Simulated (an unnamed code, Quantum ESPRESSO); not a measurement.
# puckered GeS, 1 layer: response to a perpendicular field, part 4 of 6

Wanted: polarisability and gap of puckered GeS, 1 layer against a perpendicular field.

Quantum ESPRESSO 7.5; plane-wave DFT, LDA, GBRV ultrasoft pseudopotentials; geometry and cross-check by the unnamed code with PAW datasets.

So far. Step 5 (Band structure: no field): Along this path the valence top lies at Γ and the conduction bottom near Y. Step 6 (Self-consistent run: field 0.1 V/Å): The dipole goes from 0.0000 to 0.0441 e Å, 0.4403 e Å per V/Å.

## 7. Potential by pp.x

f1.pot.in

```
&inputpp
  prefix = 'f1'
  outdir = './out'
  filplot = 'f1.pot.dat'
  plot_num = 11
/
```

Run with:

```
$ OMP_NUM_THREADS=1 mpirun -n 4 pp.x -in f1.pot.in > f1.pot.out
```

Read from the output:

- slope of the potential above: 0.1000 eV/Å
- upper vacuum line continued to the top atoms, over the valence top: 5.233 eV
- slope of the potential below: 0.09998 eV/Å
- lower vacuum line continued to the bottom atoms, over the valence top: 5.459 eV

The slope in the vacuum is 0.100 eV/Å for an applied 0.10 V/Å, as it should be.

## 8. Self-consistent run: field 0.2 V/Å

f2.in

```
&control
  prefix = 'f2'
  outdir = './out'
  pseudo_dir = './pseudo'
  calculation = 'scf'
  tprnfor = .true.
  tefield = .true.
  dipfield = .true.
/
&system
  ibrav = 0
  nat = 4
  ntyp = 2
  ecutwfc = 40
  ecutrho = 200
  occupations = 'smearing'
  smearing = 'fd'
  degauss = 0.004
  edir = 3
  emaxpos = 0.97
  eopreg = 0.04
  eamp = 0.00388938
/
&electrons
  conv_thr = 1e-09
  mixing_beta = 0.4
  electron_maxstep = 120
  mixing_mode = 'plain'
  startingpot = 'file'
/
ATOMIC_SPECIES
  Ge  72.6300  ge_lda_v1.4.uspp.F.UPF
  S   32.0600  s_lda_v1.4.uspp.F.UPF
CELL_PARAMETERS angstrom
  4.54359089318401 0.00000000000000 -0.00000000000000
  0.00000000000000 3.63415670882300 0.00000000000000
  -0.00000000000000 0.00000000000000 19.44000000000000
ATOMIC_POSITIONS crystal
  Ge  0.069607640105 0.000000000000 0.433871187628
  S   0.430397805747 0.500000000000 0.445724041331
  S   0.930390427122 0.000000000000 0.554275580914
  Ge  0.569604127026 0.500000000000 0.566129190126
K_POINTS automatic
  8 8 1 0 0 0
```

Run with:

```
$ cp -r out/f0.save out/f2.save
$ OMP_NUM_THREADS=1 mpirun -n 4 pw.x -nk 4 -in f2.in > f2.out
```

Log:

```text
[banner, memory and clock lines left out]
Program PWSCF v.7.5 starts
[...]
number of electrons       =        40.00
     number of Kohn-Sham states=           24
     kinetic-energy cutoff     =      40.0000  Ry
     charge density cutoff     =     200.0000  Ry
[...]
number of k points=    34  Fermi-Dirac smearing, width (Ry)=  0.0040
[...]
Dense  grid:   103581 G-vectors     FFT dimensions: (  40,  32, 180)
[...]
The initial density is read from file :
[...]
negative rho (up, down):  8.081E-05 0.000E+00
[...]
Starting wfcs are   26 randomized atomic wfcs
[...]
negative rho (up, down):  7.995E-05 0.000E+00
[...]
estimated scf accuracy    <       0.03014412 Ry
[...]
negative rho (up, down):  7.986E-05 0.000E+00
[...]
estimated scf accuracy    <       0.12934500 Ry
[...]
negative rho (up, down):  7.994E-05 0.000E+00
[...]
estimated scf accuracy    <       0.00029545 Ry
[...]
negative rho (up, down):  8.009E-05 0.000E+00
[...]
estimated scf accuracy    <       0.00007339 Ry
[...]
negative rho (up, down):  8.029E-05 0.000E+00
[...]
estimated scf accuracy    <       0.00000591 Ry
[...]
negative rho (up, down):  8.042E-05 0.000E+00
[...]
estimated scf accuracy    <       0.00000041 Ry
[...]
negative rho (up, down):  8.048E-05 0.000E+00
[...]
estimated scf accuracy    <       0.00000002 Ry
[...]
negative rho (up, down):  8.050E-05 0.000E+00
[...]
estimated scf accuracy    <          3.3E-09 Ry
[...]
negative rho (up, down):  8.051E-05 0.000E+00
[...]
estimated scf accuracy    <          1.1E-09 Ry
[...]
negative rho (up, down):  8.052E-05 0.000E+00
[...]
Computed dipole along edir(3) :
        Dipole                0.1665 Ry au,          0.4231 Debye
        Dipole field          0.0010 Ry au,
        E field amplitude [Ha a.u.]:  3.8894E-03
        Potential amp.        0.2062 Ry
        Total length         35.2668 bohr
[...]
the Fermi energy is    -1.3463 ev
!    total energy              =    -474.39360417 Ry
     estimated scf accuracy    <          5.2E-10 Ry
     smearing contrib. (-TS)   =      -0.00000000 Ry
     internal energy E=F+TS    =    -474.39360417 Ry
[...]
one-electron contribution =   -1520.20031328 Ry
     hartree contribution      =     778.11283419 Ry
     xc contribution           =    -131.05259435 Ry
     ewald contribution        =     398.74760347 Ry
     electric field correction =      -0.00113420 Ry
     convergence has been achieved in  10 iterations
     negative rho (up, down):  8.052E-05 0.000E+00
[...]
Total force =     0.025432     Total SCF correction =     0.000132
[...]
```

Read from the output:

```
free energy                          : -6454.4538 eV
Fermi energy                         : -1.346 eV
dipole along the normal              : 0.08809 e·Å
valence top, on the run's zero       : -2.173 eV
conduction bottom, on the run's zero : -0.5214 eV
gap by band count                    : 1.651 eV
```

The dipole goes from 0.0000 to 0.0881 e Å, 0.4403 e Å per V/Å.

## 9. Potential by pp.x

f2.pot.in

```
&inputpp
  prefix = 'f2'
  outdir = './out'
  filplot = 'f2.pot.dat'
  plot_num = 11
/
```

Run with:

```
$ OMP_NUM_THREADS=1 mpirun -n 4 pp.x -in f2.pot.in > f2.pot.out
```

Read from the output:

```
slope of the potential above                                          : 0.2000 eV/Å
upper vacuum line continued to the top atoms, over the valence top    : 5.123 eV
slope of the potential below                                          : 0.2000 eV/Å
lower vacuum line continued to the bottom atoms, over the valence top : 5.574 eV
```

The slope in the vacuum is 0.200 eV/Å for an applied 0.20 V/Å, as it should be.

## 10. Band structure: field 0.2 V/Å

f2.bands.in

```
&control
  prefix = 'f2.bands'
  outdir = './out'
  pseudo_dir = './pseudo'
  calculation = 'bands'
  tefield = .true.
  dipfield = .true.
/
&system
  ibrav = 0
  nat = 4
  ntyp = 2
  ecutwfc = 40
  ecutrho = 200
  occupations = 'smearing'
  smearing = 'fd'
  degauss = 0.004
  edir = 3
  emaxpos = 0.97
  eopreg = 0.04
  eamp = 0.00388938
  nbnd = 26
/
&electrons
  conv_thr = 1e-07
  mixing_beta = 0.4
  electron_maxstep = 120
  mixing_mode = 'local-TF'
/
ATOMIC_SPECIES
  Ge  72.6300  ge_lda_v1.4.uspp.F.UPF
  S   32.0600  s_lda_v1.4.uspp.F.UPF
CELL_PARAMETERS angstrom
  4.54359089318401 0.00000000000000 -0.00000000000000
  0.00000000000000 3.63415670882300 0.00000000000000
  -0.00000000000000 0.00000000000000 19.44000000000000
ATOMIC_POSITIONS crystal
  Ge  0.069607640105 0.000000000000 0.433871187628
  S   0.430397805747 0.500000000000 0.445724041331
  S   0.930390427122 0.000000000000 0.554275580914
  Ge  0.569604127026 0.500000000000 0.566129190126
K_POINTS crystal_b
5
  0.0000000000 0.0000000000 0.0000000000 14
  0.5000000000 0.0000000000 0.0000000000 14
  0.5000000000 0.5000000000 0.0000000000 14
  0.0000000000 0.5000000000 0.0000000000 14
  0.0000000000 0.0000000000 0.0000000000 1
```

Run with:

```
$ cp -r out/f2.save out/f2.bands.save
$ cp out/f2.xml out/f2.bands.xml
$ OMP_NUM_THREADS=1 mpirun -n 4 pw.x -nk 4 -in f2.bands.in > f2.bands.out
```

Log:

```text
[banner, memory and clock lines left out]
Program PWSCF v.7.5 starts
[citation notice left out]

[...]
bravais-lattice index     =            0
     lattice parameter (alat)  =       8.5861  a.u.
     unit-cell volume          =    2166.1859 (a.u.)^3
     number of atoms/cell      =            4
     number of atomic types    =            2
     number of electrons       =        40.00
     number of Kohn-Sham states=           26
     kinetic-energy cutoff     =      40.0000  Ry
     charge density cutoff     =     200.0000  Ry
     Exchange-correlation=  SLA  PZ   NOGX NOGC
                           (   1   1   0   0   0   0   0)

[...]
PseudoPot. # 1 for Ge read from file:
     ./pseudo/ge_lda_v1.4.uspp.F.UPF
     Pseudo is Ultrasoft + core correction, Zval = 14.0
     Generated by new atomic code, or converted to UPF format
     Using radial grid of  873 points,  6 beta functions with:
                l(1) =   0
                l(2) =   0
                l(3) =   1
                l(4) =   1
                l(5) =   2
                l(6) =   2
     Q(r) pseudized with  8 coefficients,  rinner =    1.400   1.400   1.400
                                                       1.400   1.400

     PseudoPot. # 2 for S  read from file:
     ./pseudo/s_lda_v1.4.uspp.F.UPF
     Pseudo is Ultrasoft + core correction, Zval =  6.0
     Generated by new atomic code, or converted to UPF format
     Using radial grid of  907 points,  6 beta functions with:
                l(1) =   0
                l(2) =   0
                l(3) =   1
                l(4) =   1
                l(5) =   2
                l(6) =   2
     Q(r) pseudized with  8 coefficients,  rinner =    1.300   1.300   1.300
                                                       1.300   1.300

     atomic species   valence    mass     pseudopotential
     Ge               14.00    72.63000     Ge( 1.00)
     S                 6.00    32.06000     S ( 1.00)

     No symmetry found

[...]
number of k points=    57  Fermi-Dirac smearing, width (Ry)=  0.0040
[...]
Dense  grid:   103581 G-vectors     FFT dimensions: (  40,  32, 180)

     Smooth grid:    74019 G-vectors     FFT dimensions: (  36,  27, 150)

     The potential is recalculated from file :
     ./out/f2.bands.save/charge-density

     negative rho (up, down):  8.052E-05 0.000E+00

     Adding external electric field

     Computed dipole along edir(3) :
        Dipole                0.1665 Ry au,          0.4231 Debye
        Dipole field          0.0010 Ry au,

        E field amplitude [Ha a.u.]:  3.8894E-03
        Potential amp.        0.2062 Ry
        Total length         35.2668 bohr

     Starting wfcs are   26 randomized atomic wfcs

     Band Structure Calculation
     Davidson diagonalization with overlap

     ethr =  2.50E-10,  avg # of iterations = 40.6

     End of band structure calculation

          k = 0.0000 0.0000 0.0000 (  9225 PWs)   bands (ev):

   -26.3510 -26.3448 -26.3220 -26.3146 -26.3131 -26.3024 -26.2902 -26.2845
   -26.2741 -26.2620 -16.0490 -14.3507  -9.8227  -7.0914  -6.3344  -5.5588
    -4.8642  -3.5905  -3.5488  -2.1727  -0.3809   0.6655   1.2350   2.1453
     2.1860   2.8245

          k = 0.0357 0.0000 0.0000 (  9239 PWs)   bands (ev):

   -26.3510 -26.3448 -26.3220 -26.3146 -26.3131 -26.3024 -26.2902 -26.2845
   -26.2741 -26.2620 -16.0436 -14.3542  -9.8315  -7.1506  -6.2913  -5.5364
    -4.8589  -3.5643  -3.5501  -2.1938  -0.3638   0.6715   1.2081   2.1542
     2.1712   2.8305

[...]
```

Numbers from this step:

```
conduction bottom, on the run's zero : -0.5246 eV
gap by band count                    : 1.648 eV
```

Band numbers count within the set of bands kept for display. The electronic bands at the labelled points (eV, zero at the highest filled level of the SCF mesh; v1 is the highest filled band, c1 the lowest empty one):

| point | v4 | v3 | v2 | v1 | c1 | c2 | c3 | c4 |
| --- | --- | --- | --- | --- | --- | --- | --- | --- |
| Γ | -2.69 | -1.42 | -1.38 | 0.00 | 1.79 | 2.84 | 3.41 | 4.32 |
| X | -1.90 | -1.87 | -0.46 | -0.42 | 2.27 | 2.31 | 3.71 | 3.77 |
| S | -3.55 | -3.54 | -1.04 | -1.03 | 3.43 | 3.46 | 4.44 | 4.46 |
| Y | -2.13 | -2.11 | -1.07 | -1.03 | 1.81 | 1.85 | 2.85 | 2.89 |
| Γ | -2.69 | -1.42 | -1.38 | 0.00 | 1.79 | 2.84 | 3.41 | 4.32 |

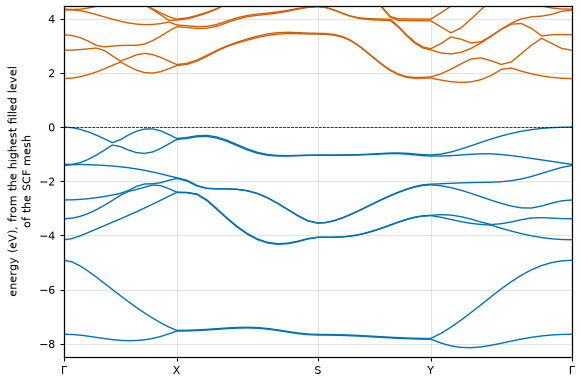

Electronic bands along the path; lines of filled and empty bands in two colours.

Upper empty bands that drop with the field can be states of the vacuum, held by the sawtooth; they depend on the cell's width.

Along this path the valence top lies at Γ and the conduction bottom near Y.

## 11. Self-consistent run: field 0.4 V/Å

f3.in, as its differences from the input of step 8:

```diff
@@ -1,3 +1,3 @@
 &control
-  prefix = 'f2'
+  prefix = 'f3'
   outdir = './out'
@@ -21,3 +21,3 @@
   eopreg = 0.04
-  eamp = 0.00388938
+  eamp = 0.00777876
 /
```

Run with:

```
$ cp -r out/f0.save out/f3.save
$ OMP_NUM_THREADS=1 mpirun -n 4 pw.x -nk 4 -in f3.in > f3.out
```

Log:

```text
[banner, memory and clock lines left out]
Program PWSCF v.7.5 starts
[...]
number of electrons       =        40.00
     number of Kohn-Sham states=           24
     kinetic-energy cutoff     =      40.0000  Ry
     charge density cutoff     =     200.0000  Ry
[...]
number of k points=    34  Fermi-Dirac smearing, width (Ry)=  0.0040
[...]
Dense  grid:   103581 G-vectors     FFT dimensions: (  40,  32, 180)
[...]
The initial density is read from file :
[...]
negative rho (up, down):  8.081E-05 0.000E+00
[...]
Starting wfcs are   26 randomized atomic wfcs
[...]
negative rho (up, down):  7.719E-05 0.000E+00
[...]
estimated scf accuracy    <       0.12362842 Ry
[...]
negative rho (up, down):  7.615E-05 0.000E+00
[...]
estimated scf accuracy    <       0.59322303 Ry
[...]
negative rho (up, down):  7.629E-05 0.000E+00
[...]
estimated scf accuracy    <       0.00113618 Ry
[...]
negative rho (up, down):  7.724E-05 0.000E+00
[...]
estimated scf accuracy    <       0.00038767 Ry
[...]
negative rho (up, down):  7.842E-05 0.000E+00
[...]
estimated scf accuracy    <       0.00001470 Ry
[...]
negative rho (up, down):  7.903E-05 0.000E+00
[...]
estimated scf accuracy    <       0.00002229 Ry
[...]
negative rho (up, down):  7.933E-05 0.000E+00
[...]
estimated scf accuracy    <       0.00000261 Ry
[...]
negative rho (up, down):  7.946E-05 0.000E+00
[...]
estimated scf accuracy    <       0.00000004 Ry
[...]
negative rho (up, down):  7.949E-05 0.000E+00
[...]
estimated scf accuracy    <       0.00000003 Ry
[...]
negative rho (up, down):  7.950E-05 0.000E+00
[...]
estimated scf accuracy    <       0.00000001 Ry
[...]
negative rho (up, down):  7.951E-05 0.000E+00
[...]
Computed dipole along edir(3) :
        Dipole                0.3335 Ry au,          0.8477 Debye
        Dipole field          0.0019 Ry au,
        E field amplitude [Ha a.u.]:  7.7788E-03
        Potential amp.        0.4122 Ry
        Total length         35.2668 bohr
[...]
the Fermi energy is    -1.3243 ev
!    total energy              =    -474.39554871 Ry
     estimated scf accuracy    <          2.6E-10 Ry
     smearing contrib. (-TS)   =      -0.00000000 Ry
     internal energy E=F+TS    =    -474.39554871 Ry
[...]
one-electron contribution =   -1520.18193740 Ry
     hartree contribution      =     778.09544247 Ry
     xc contribution           =    -131.05211392 Ry
     ewald contribution        =     398.74760347 Ry
     electric field correction =      -0.00454333 Ry
     convergence has been achieved in  11 iterations
     negative rho (up, down):  7.951E-05 0.000E+00
[...]
Total force =     0.026077     Total SCF correction =     0.000127
[...]
```

This step gave:

```
free energy                          : -6454.4803 eV
Fermi energy                         : -1.324 eV
dipole along the normal              : 0.1765 e·Å
valence top, on the run's zero       : -2.150 eV
conduction bottom, on the run's zero : -0.4999 eV
gap by band count                    : 1.650 eV
```

The dipole goes from 0.0000 to 0.1765 e Å, 0.4412 e Å per V/Å.

## 12. Electrostatic potential

f3.pot.in

```
&inputpp
  prefix = 'f3'
  outdir = './out'
  filplot = 'f3.pot.dat'
  plot_num = 11
/
```

Run with:

```
$ OMP_NUM_THREADS=1 mpirun -n 4 pp.x -in f3.pot.in > f3.pot.out
```

This step gave:

- slope of the potential above: 0.4000 eV/Å
- upper vacuum line continued to the top atoms, over the valence top: 4.904 eV
- slope of the potential below: 0.4000 eV/Å
- lower vacuum line continued to the bottom atoms, over the valence top: 5.809 eV

The slope in the vacuum is 0.400 eV/Å for an applied 0.40 V/Å, as it should be.

Each curve counts from the valence top of its own run.

The potential energy (potential at 0 V/Å) oscillates, so the rows of the table below give means over windows of 2.5 Å about each position, cut where the curve ends. Its maxima inside the range that stand out by 2 % of the span (Å: eV): 9.7: 2.19. Its minima: 8.6: -12.0, 10.8: -12.0.

The runs together. The potential energy by z; means over each step:

| z (Å) | potential at 0 V/Å (eV) | potential at 0.1 V/Å (eV) | potential at 0.2 V/Å (eV) | potential at 0.4 V/Å (eV) |
| --- | --- | --- | --- | --- |
| 0.0 | 5.35 | 4.71 | 4.07 | 2.81 |
| 2.5 | 5.35 | 4.87 | 4.39 | 3.44 |
| 5.0 | 5.34 | 5.11 | 4.88 | 4.42 |
| 7.5 | -0.488 | -0.524 | -0.558 | -0.626 |
| 10.0 | -4.89 | -4.89 | -4.89 | -4.89 |
| 12.5 | 3.08 | 3.14 | 3.20 | 3.34 |
| 15.0 | 5.34 | 5.63 | 5.92 | 6.50 |
| 17.5 | 5.35 | 5.88 | 6.42 | 7.50 |

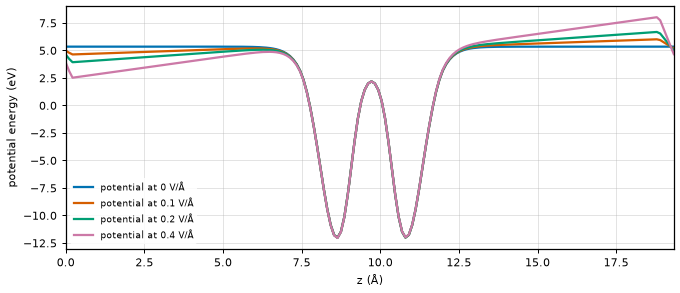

Potential energy, plotted against z.

(Continued in part 5 of 6.)

[Logs are printed without paths, hosts, clocks, repeated set-up lines and the standing remarks that a program may print on its own settings, such as how far it seeks lower states.]

[Hosts, paths, dates, database ids (printed as entryN), source tags and the programs' standing remarks are cut or masked in the printed files.]

[Maps of the electrostatic potential energy from the unnamed code leave out the sawtooth potential of an applied field or a dipole correction, so their vacuum need not be flat; planar profiles and work functions include it.]
